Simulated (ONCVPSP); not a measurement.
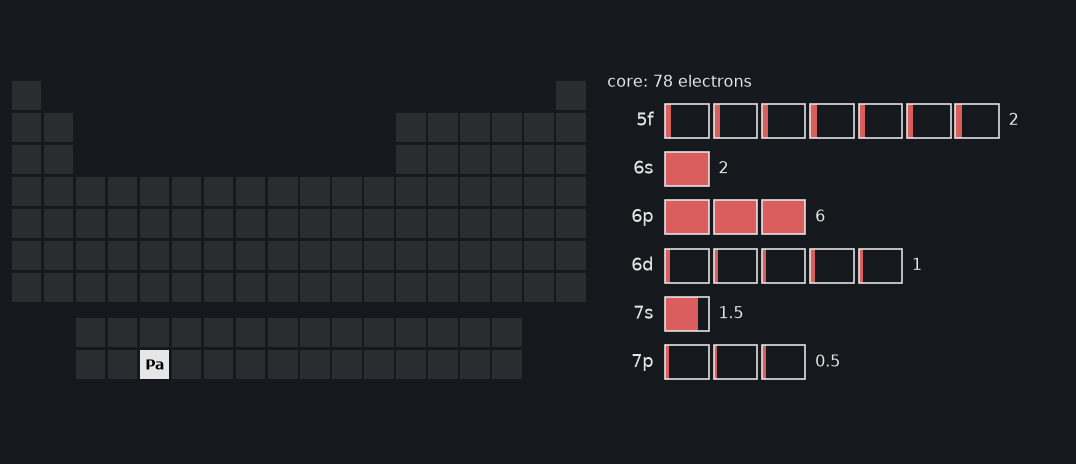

**Figure 1.** Left, the place of protactinium in the periodic table; right, the valence shells of the reference configuration: a box for each of the 2l + 1 orbitals, shaded by the share of the shell that is filled, with the electron count at the right.

Pseudopotential generation: Pa (part 1 of 2)

Protactinium (Pa, Z = 91), core [Xe] 4f14 5d10, reference valence 5f2 6s2 6p6 6d1 7s1.5 7p0.5, valence charge 13. Computed at this level: ONCV potential, PBEsol, fully relativistic, made with ONCVPSP 4.0.1.

### Input
```
# ATOM AND REFERENCE CONFIGURATION
# atsym  z   nc   nv     iexc    psfile
  Pa 91.00   13    6  -116133      upf
#
#   n    l    f
    1    0    2.00
    2    0    2.00
    2    1    6.00
    3    0    2.00
    3    1    6.00
    3    2   10.00
    4    0    2.00
    4    1    6.00
    4    2   10.00
    4    3   14.00
    5    0    2.00
    5    1    6.00
    5    2   10.00
    5    3    2.00
    6    0    2.00
    6    1    6.00
    6    2    1.00
    7    0    1.50
    7    1    0.50
#
# PSEUDOPOTENTIAL AND OPTIMIZATION
# lmax
    3
#
#   l,   rc,      ep,       ncon, nbas, qcut
    0    2.80    0.00    4    8    5.60
    1    3.60    0.00    4    9    3.30
    2    3.80    0.00    5   10    4.80
    3    1.60    0.00    4    9    9.80
#
# LOCAL POTENTIAL
# lloc, lpopt,  rc(5),   dvloc0
    4    5    1.15    6.00
#
# VANDERBILT-KLEINMAN-BYLANDER PROJECTORs
# l, nproj, debl
    0    2    2.80
    1    2    2.30
    2    2    1.40
    3    1    0.60
#
# MODEL CORE CHARGE
# icmod, fcfact, rcfact
    0    0.00    0.00
#
# LOG DERIVATIVE ANALYSIS
# epsh1, epsh2, depsh
   -3.00    5.00    0.02
#
# OUTPUT GRID
# rlmax, drl
    6.00    0.01
#
# TEST CONFIGURATIONS
# ncnf
    4
# nvcnf
#   n    l    f
    6
    5    3    2.00
    6    0    2.00
    6    1    6.00
    6    2    1.00
    7    0    2.00
    7    1    0.00
#
    6
    5    3    2.00
    6    0    2.00
    6    1    6.00
    6    2    1.00
    7    0    1.00
    7    1    0.00
#
    6
    5    3    2.00
    6    0    2.00
    6    1    6.00
    6    2    1.00
    7    0    0.00
    7    1    0.00
#
    6
    5    3    1.00
    6    0    2.00
    6    1    6.00
    6    2    1.00
    7    0    2.00
    7    1    0.00
#
```

Hardware: 1 CPU thread, shared host.

Command:
```bash
oncvpspr.x < Pa.dat > Pa.out
```

### Output (extracts)
```
ONCVPSP  (Optimized Norm-Conservinng Vanderbilt PSeudopotential)
relativistic version 4.0.1

#   n    l    f        energy (Ha)
    1    0    2.00    -4.1437872D+03
    2    0    2.00    -7.7066732D+02
    2    1    6.00    -6.0949153D+02    -7.4273425D+02
    3    0    2.00    -1.9377801D+02
    3    1    6.00    -1.5051100D+02    -1.8112021D+02
    3    2   10.00    -1.2419824D+02    -1.3044252D+02
    4    0    2.00    -4.8994363D+01
    4    1    6.00    -3.5382340D+01    -4.3320326D+01
    4    2   10.00    -2.4874110D+01    -2.6337588D+01
    4    3   14.00    -1.2617813D+01    -1.2995072D+01
    5    0    2.00    -1.0800434D+01
    5    1    6.00    -6.7696964D+00    -8.6208326D+00
    5    2   10.00    -3.3171529D+00    -3.5898030D+00
    5    3    2.00    -9.6234668D-02    -1.2199532D-01
    6    0    2.00    -1.6963298D+00
    6    1    6.00    -7.7247819D-01    -1.0737743D+00
    6    2    1.00    -1.0000541D-01    -1.1780574D-01
    7    0    1.50    -1.6967226D-01
    7    1    0.50    -4.9356453D-02    -7.1378419D-02

Reference configufation results
  iterations    29
  all-electron total energy (Ha)   -2.72951884D+04

Begin loop to  construct optimized pseudo wave functions
and semi-local pseudopoentials for all angular momenta

Calculating optimized projector #   1

 for l=   0

    Fraction of norm inside rc  0.986410
    Optimizing pswf for qcut=   5.60 a_B^-1,  ecut=  15.70 Ha
    Residual kinetic energy error=  1.20D-08 Ha

    Energy error per electron        Cutoff
         Ha          eV             Ha
         0.01000     0.27211        5.69
         0.00100     0.02721        8.30
         0.00010     0.00272       10.34
         0.00001     0.00027       11.87

Calculating optimized projector #   2

 for l=   0

    Fraction of norm inside rc  0.153727
    Optimizing pswf for qcut=   5.60 a_B^-1,  ecut=  15.70 Ha
    Residual kinetic energy error=  2.35D-08 Ha

    Energy error per electron        Cutoff
         Ha          eV             Ha
         0.01000     0.27211        4.72
         0.00100     0.02721        8.18
         0.00010     0.00272       10.51
         0.00001     0.00027       12.33

Calculating optimized projector #   1

 for l=   1

    Fraction of norm inside rc  0.981565
    Optimizing pswf for qcut=   3.30 a_B^-1,  ecut=   5.45 Ha
    Residual kinetic energy error=  9.37D-06 Ha

    Energy error per electron        Cutoff
         Ha          eV             Ha
         0.01000     0.27211        3.11
         0.00100     0.02721        3.95
         0.00010     0.00272        4.88
         0.00001     0.00027        5.90

Calculating optimized projector #   2

 for l=   1

    Fraction of norm inside rc  0.087361
    Optimizing pswf for qcut=   3.30 a_B^-1,  ecut=   5.45 Ha
    Residual kinetic energy error=  1.76D-06 Ha

    Energy error per electron        Cutoff
         Ha          eV             Ha
         0.01000     0.27211        2.14
         0.00100     0.02721        3.29
         0.00010     0.00272        4.20
         0.00001     0.00027        5.09

Calculating optimized projector #   1

 for l=   1

    Fraction of norm inside rc  0.994743
    Optimizing pswf for qcut=   3.30 a_B^-1,  ecut=   5.45 Ha
    Residual kinetic energy error=  4.18D-05 Ha

    Energy error per electron        Cutoff
         Ha          eV             Ha
         0.01000     0.27211        3.47
         0.00100     0.02721        4.42
         0.00010     0.00272        5.49
         0.00001     0.00027       13.29

Calculating optimized projector #   2

 for l=   1

    Fraction of norm inside rc  0.168873
    Optimizing pswf for qcut=   3.30 a_B^-1,  ecut=   5.45 Ha
    Residual kinetic energy error=  3.32D-05 Ha

    Energy error per electron        Cutoff
         Ha          eV             Ha
         0.01000     0.27211        2.88
         0.00100     0.02721        4.06
         0.00010     0.00272        5.16
         0.00001     0.00027        7.23

   Wellstate for l =  2  n =  9 kap= -3
     eigenvalue =   1.3000
     asymptotic potential =   1.8000
     half-point radius =  7.4822

Calculating optimized projector #   1

 for l=   2

    Fraction of norm inside rc  0.691008
    Optimizing pswf for qcut=   4.80 a_B^-1,  ecut=  11.53 Ha
    Residual kinetic energy error=  2.91D-09 Ha

    Energy error per electron        Cutoff
         Ha          eV             Ha
         0.01000     0.27211        3.07
         0.00100     0.02721        4.34
         0.00010     0.00272        5.33
         0.00001     0.00027        6.33

Calculating optimized projector #   2

 for l=   2

    Fraction of norm inside rc  0.228866
    Optimizing pswf for qcut=   4.80 a_B^-1,  ecut=  11.53 Ha
    Residual kinetic energy error=  1.09D-08 Ha

    Energy error per electron        Cutoff
         Ha          eV             Ha
         0.01000     0.27211        3.96
         0.00100     0.02721        5.15
         0.00010     0.00272        6.16
         0.00001     0.00027        7.01

   Wellstate for l =  2  n =  9 kap=  2
     eigenvalue =   1.2822

Calculating optimized projector #   1

 for l=   2

    Fraction of norm inside rc  0.741632
    Optimizing pswf for qcut=   4.80 a_B^-1,  ecut=  11.53 Ha
    Residual kinetic energy error=  2.04D-09 Ha

    Energy error per electron        Cutoff
         Ha          eV             Ha
         0.01000     0.27211        3.38
         0.00100     0.02721        4.78
         0.00010     0.00272        5.97
         0.00001     0.00027        6.84

Calculating optimized projector #   2

 for l=   2

    Fraction of norm inside rc  0.232045
    Optimizing pswf for qcut=   4.80 a_B^-1,  ecut=  11.53 Ha
    Residual kinetic energy error=  3.10D-09 Ha

    Energy error per electron        Cutoff
         Ha          eV             Ha
         0.01000     0.27211        4.27
         0.00100     0.02721        5.56
         0.00010     0.00272        6.63
         0.00001     0.00027        7.59

Calculating optimized projector #   1

 for l=   3

    Fraction of norm inside rc  0.589071
    Optimizing pswf for qcut=   9.80 a_B^-1,  ecut=  48.01 Ha
    Residual kinetic energy error=  9.95D-06 Ha

    Energy error per electron        Cutoff
         Ha          eV             Ha
         0.01000     0.27211       32.08
         0.00100     0.02721       38.39
         0.00010     0.00272       43.33
         0.00001     0.00027       49.15

Calculating optimized projector #   1

 for l=   3

    Fraction of norm inside rc  0.615899
    Optimizing pswf for qcut=   9.80 a_B^-1,  ecut=  48.01 Ha
    Residual kinetic energy error=  1.14D-05 Ha

    Energy error per electron        Cutoff
         Ha          eV             Ha
         0.01000     0.27211       32.50
         0.00100     0.02721       38.77
         0.00010     0.00272       43.62
         0.00001     0.00027       49.60

Construct Vanderbilt / Kleinmman-Bylander projectors

B matrix Hermiticity error, ll=  0  kap= -1
   1   2    1.4324D-04

  Orthonormal projector coefficients  9.7853E+00  1.0486E+00

B matrix Hermiticity error, ll=  1  kap= -2
   1   2    3.2823D-05

  Orthonormal projector coefficients  6.5646E+00  5.6152E-01

B matrix Hermiticity error, ll=  1  kap=  1
   1   2    6.0094D-05

  Orthonormal projector coefficients  5.4252E+00 -1.1456E+00

B matrix Hermiticity error, ll=  2  kap= -3
   1   2    5.1699D-05

  Orthonormal projector coefficients  4.4944E+00  3.3265E-01

B matrix Hermiticity error, ll=  2  kap=  2
   1   2    5.6014D-05

  Orthonormal projector coefficients  4.5721E+00  3.4514E-01

 Orthonormal scalar projector coefficients, l =  1
  6.1588E+00  2.5192E-01 -2.3429E-01  8.2100E-04

 Orthonormal spin-orbit projector coefficients, l =  1
  1.4652E+00  3.4124E-01  1.1245E-01 -2.1233E-02

 Orthonormal scalar projector coefficients, l =  2
  4.5233E+00  3.3876E-01  1.0734E-03  1.3646E-05

 Orthonormal spin-orbit projector coefficients, l =  2
 -1.0186E-01  5.7910E-02  8.0994E-03 -2.0879E-04

 Orthonormal scalar projector coefficients, l =  3
 -2.4802E+00 -2.4571E-05

 Orthonormal spin-orbit projector coefficients, l =  3
  3.7320E-02 -5.4431E-04

Pseudoatom total energy  -43.358670

Diagnostic tests using Vanderbilt-Kleinman-Bylander pseudopotentials
  relativistic with J = L +/- 1/2 projectors

   l  kap   rcore       rmatch      e in        delta e    norm test   slope test

   0  -1   2.8034464   2.8885651  -1.6963298   0.0000009   1.0001593   1.0001475
   0  -1   2.8034464   2.8885651  -0.1696723   0.0000004   1.0000180   1.0000138

   1  -2   3.6041881   3.7136190  -0.7724782  -0.0000001   1.0000710   1.0000676
   1   1   3.6041881   3.7136190  -1.0737743   0.0000002   1.0001089   1.0001005
   1  -2   3.6041881   3.7136190  -0.0493565   0.0000001   1.0000120   1.0000115
   1   1   3.6041881   3.7136190  -0.0713784   0.0000005   1.0000112   1.0000108

   2  -3   3.8035512   3.9190353  -0.1000054  -0.0000002   1.0000166   1.0000219
   2   2   3.8035512   3.9190353  -0.1178057   0.0000001   1.0000204   1.0000188
   2  -3   3.8035512   3.9190353   1.2999946   0.0000047   1.0000932   1.0000932
   2   2   3.8035512   3.9190353   1.2869289   0.0000040   1.0000912   1.0000912

   3  -4   1.6072375   1.6560367  -0.0962347  -0.0000006   1.0000020   1.0000278
   3   3   1.6072375   1.6560367  -0.1219953   0.0000281   1.0000173   0.9999332

Diagnostic tests using Vanderbilt-Kleinman-Bylander pseudopotentials
  relativistic with scalar and spin-orbit non-local projectors

   l  kap   rcore       rmatch      e in        delta e    norm test   slope test

   0  -1   2.8034464   2.8885651  -1.6963298   0.0000009   1.0001593   1.0001475
   0  -1   2.8034464   2.8885651  -0.1696723   0.0000004   1.0000180   1.0000138

   1  -2   3.6041881   3.7136190  -0.7724782  -0.0000037   1.0000279   1.0000213
   1   1   3.6041881   3.7136190  -1.0737743   0.0000001   1.0000974   1.0000889
   1  -2   3.6041881   3.7136190  -0.0493565  -0.0000079   0.9998826   1.0001380
   1   1   3.6041881   3.7136190  -0.0713784  -0.0000193   0.9998638   1.0005627

   2  -3   3.8035512   3.9190353  -0.1000054  -0.0001243   1.0001948   0.9990175
   2   2   3.8035512   3.9190353  -0.1178057  -0.0001340   1.0002393   0.9992458
   2  -3   3.8035512   3.9190353   1.2999946   0.0000047   1.0000913   1.0000913
   2   2   3.8035512   3.9190353   1.2869289   0.0000023   1.0001073   1.0001073

   3  -4   1.6072375   1.6560367  -0.0962347  -0.0000004   1.0000021   1.0000285
   3   3   1.6072375   1.6560367  -0.1219953   0.0000283   1.0000174   0.9999338

Ghost test for J = L + 1/2

 Testing for bound ghosts
   n   l    E NL Schr. Eq   E Basis Diag.   E Cutoff

       0                       -4.362247     33.84  WARNING - GHOST(-)
   1   0       -1.696329       -1.696238     33.84
   2   0       -0.169672       -0.164808     33.84

   2   1       -0.772478       -0.772431     30.74
   3   1       -0.049356       -0.041518     30.74

   3   2       -0.100006       -0.099803     38.33

   4   3       -0.096235       -0.089666    150.34

 Testing for highly-localized positive-energy ghosts
       l    <radius>/rc     E Basis Diag.   E Cutoff

       1        0.175817        0.230429     30.74  WARNING - GHOST(+)

       2        0.803106        2.964285     38.33  WARNING - GHOST(+)

Ghost test for J = L - 1/2

 Testing for bound ghosts
   n   l    E NL Schr. Eq   E Basis Diag.   E Cutoff

       0                       -4.362247     33.84  WARNING - GHOST(-)
   1   0       -1.696329       -1.696238     33.84
   2   0       -0.169672       -0.164808     33.84

       1                       -1.822705     30.74  WARNING - GHOST(-)
   2   1       -1.073774       -1.073707     30.74
   3   1       -0.071378       -0.067660     30.74

   3   2       -0.117806       -0.117691     38.33

   4   3       -0.121967       -0.116694    150.34

 Testing for highly-localized positive-energy ghosts
       l    <radius>/rc     E Basis Diag.   E Cutoff

       2        0.784183        3.125101     38.33  WARNING - GHOST(+)

Test configuration 0

   n   l kap    f        eae           eps        diff
   1   0  -1  2.0000-4143.78719553
   2   0  -1  2.0000 -770.66732311
   2   1  -2  4.0000 -609.49153082
   2   1   1  2.0000 -742.73425181
   3   0  -1  2.0000 -193.77801095
   3   1  -2  4.0000 -150.51100186
   3   1   1  2.0000 -181.12021165
   3   2  -3  6.0000 -124.19824492
   3   2   2  4.0000 -130.44252403
   4   0  -1  2.0000  -48.99436346
   4   1  -2  4.0000  -35.38233982
   4   1   1  2.0000  -43.32032587
   4   2  -3  6.0000  -24.87411037
   4   2   2  4.0000  -26.33758830
   4   3  -4  8.0000  -12.61781306
   4   3   3  6.0000  -12.99507204
   5   0  -1  2.0000  -10.80043366
   5   1  -2  4.0000   -6.76969639
   5   1   1  2.0000   -8.62083263
   5   2  -3  6.0000   -3.31715294
   5   2   2  4.0000   -3.58980301
   5   3  -4  1.1429   -0.09623467   -0.09623530   -6.33E-07
   5   3   3  0.8571   -0.12199532   -0.12196727    2.81E-05
   6   0  -1  2.0000   -1.69632981   -1.69632894    8.67E-07
   6   1  -2  4.0000   -0.77247819   -0.77247827   -7.48E-08
   6   1   1  2.0000   -1.07377426   -1.07377408    1.83E-07
   6   2  -3  0.6000   -0.10000541   -0.10000565   -2.36E-07
   6   2   2  0.4000   -0.11780574   -0.11780563    1.08E-07
   7   0  -1  1.5000   -0.16967226   -0.16967184    4.20E-07
   7   1  -2  0.3333   -0.04935645   -0.04935636    9.03E-08
   7   1   1  0.1667   -0.07137842   -0.07137790    5.23E-07

    Total energies and differences
      AE_ref= -2.72951884E+04  AE_tst= -2.72951884E+04  dif=  0.00E+00
      PS_ref= -4.33586701E+01  PS_tst= -4.33586701E+01  dif= -9.31E-13
      PSP excitation error=  9.31E-13

Test configuration 1

   n   l kap    f        eae           eps        diff
   1   0  -1  2.0000-4143.76257623
   2   0  -1  2.0000 -770.64301912
   2   1  -2  4.0000 -609.46724182
   2   1   1  2.0000 -742.70992557
   3   0  -1  2.0000 -193.75381287
   3   1  -2  4.0000 -150.48680647
   3   1   1  2.0000 -181.09600949
   3   2  -3  6.0000 -124.17405219
   3   2   2  4.0000 -130.41832881
   4   0  -1  2.0000  -48.97012164
   4   1  -2  4.0000  -35.35809653
   4   1   1  2.0000  -43.29608534
   4   2  -3  6.0000  -24.84987194
   4   2   2  4.0000  -26.31334998
   4   3  -4  8.0000  -12.59358769
   4   3   3  6.0000  -12.97084728
   5   0  -1  2.0000  -10.77620176
   5   1  -2  4.0000   -6.74545173
   5   1   1  2.0000   -8.59659818
   5   2  -3  6.0000   -3.29287552
   5   2   2  4.0000   -3.56553556
   5   3  -4  1.1429   -0.07239620   -0.07234695    4.93E-05
   5   3   3  0.8571   -0.09802028   -0.09793402    8.63E-05
   6   0  -1  2.0000   -1.67158552   -1.67163630   -5.08E-05
   6   1  -2  4.0000   -0.74812859   -0.74825486   -1.26E-04
   6   1   1  2.0000   -1.04907798   -1.04910667   -2.87E-05
   6   2  -3  0.6000   -0.08138910   -0.08141275   -2.36E-05
   6   2   2  0.4000   -0.09844744   -0.09847837   -3.09E-05
   7   0  -1  2.0000   -0.15439551   -0.15438853    6.99E-06
   7   1  -2  0.0000   -0.03727085   -0.03727085    0.00E+00
   7   1   1  0.0000   -0.05829276   -0.05829276    0.00E+00

    Total energies and differences
      AE_ref= -2.72951884E+04  AE_tst= -2.72952442E+04  dif= -5.58E-02
      PS_ref= -4.33586701E+01  PS_tst= -4.34144240E+01  dif= -5.58E-02
      PSP excitation error= -5.91E-06

Test configuration 2

   n   l kap    f        eae           eps        diff
   1   0  -1  2.0000-4143.98235735
   2   0  -1  2.0000 -770.86160048
   2   1  -2  4.0000 -609.68580430
   2   1   1  2.0000 -742.92866024
   3   0  -1  2.0000 -193.97192969
   3   1  -2  4.0000 -150.70491560
   3   1   1  2.0000 -181.31415393
   3   2  -3  6.0000 -124.39214606
   3   2   2  4.0000 -130.63643538
   4   0  -1  2.0000  -49.18830461
   4   1  -2  4.0000  -35.57627977
   4   1   1  2.0000  -43.51426776
   4   2  -3  6.0000  -25.06803515
   4   2   2  4.0000  -26.53151554
   4   3  -4  8.0000  -12.81170609
   4   3   3  6.0000  -13.18896505
   5   0  -1  2.0000  -10.99426548
   5   1  -2  4.0000   -6.96355731
   5   1   1  2.0000   -8.81467243
   5   2  -3  6.0000   -3.51104442
   5   2   2  4.0000   -3.78368468
   5   3  -4  1.1429   -0.28932275   -0.28964261   -3.20E-04
   5   3   3  0.8571   -0.31535815   -0.31567753   -3.19E-04
   6   0  -1  2.0000   -1.89075701   -1.89104031   -2.83E-04
   6   1  -2  4.0000   -0.96688478   -0.96685964    2.51E-05
   6   1   1  2.0000   -1.26835067   -1.26855364   -2.03E-04
   6   2  -3  0.6000   -0.28016173   -0.28007433    8.74E-05
   6   2   2  0.4000   -0.30051417   -0.30042225    9.19E-05
   7   0  -1  1.0000   -0.33660594   -0.33662314   -1.72E-05
   7   1  -2  0.0000   -0.18524173   -0.18524173    0.00E+00
   7   1   1  0.0000   -0.21903983   -0.21903983    0.00E+00

    Total energies and differences
      AE_ref= -2.72951884E+04  AE_tst= -2.72950003E+04  dif=  1.88E-01
      PS_ref= -4.33586701E+01  PS_tst= -4.31705530E+01  dif=  1.88E-01
      PSP excitation error= -2.30E-06

Test configuration 3
```

(Continued in part 2.) Outcome of the run: generated, with a ghost state.

Timing: the ONCVPSP run behind this took 8.7 s of wall time on one thread (processor not recorded).
